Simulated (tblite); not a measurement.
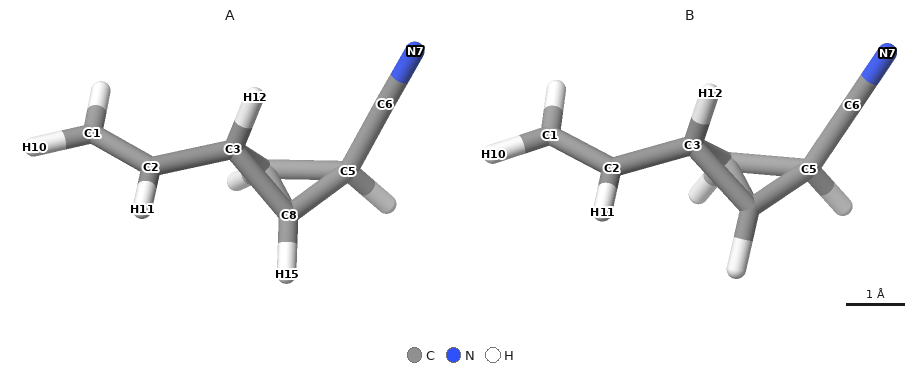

Two geometries of C7H7N, drawn at one scale. One is the start of a relaxation, the other its converged end. A stick model, seen at a tilt.

All numbers below come from GFN2-xTB geometry optimisation, gas phase in tblite 0.8.0. 

Q: Which of the two is the end point?

A: Structure A is the relaxed one. The largest move after the best rigid fit is that of an H atom, 0.33 Å. Largest moves by element: H 0.33 Å, N 0.23 Å, C 0.15 Å. Some distances before and after: C–C 1.527 → 1.479 Å, C–C 1.350 → 1.320 Å, C–H 1.087 → 1.069 Å, C–C 1.471 → 1.487 Å. Bond angles that change, for instance: C–C–H 113.3° → 135.5°, C–C–H 114.2° → 135.5°, C–C–H 125.0° → 132.6°. Over 45 geometry steps the energy falls by 0.363 eV. Cost: 0.39 s on 1 thread of Arm Neoverse N1, on a shared host.
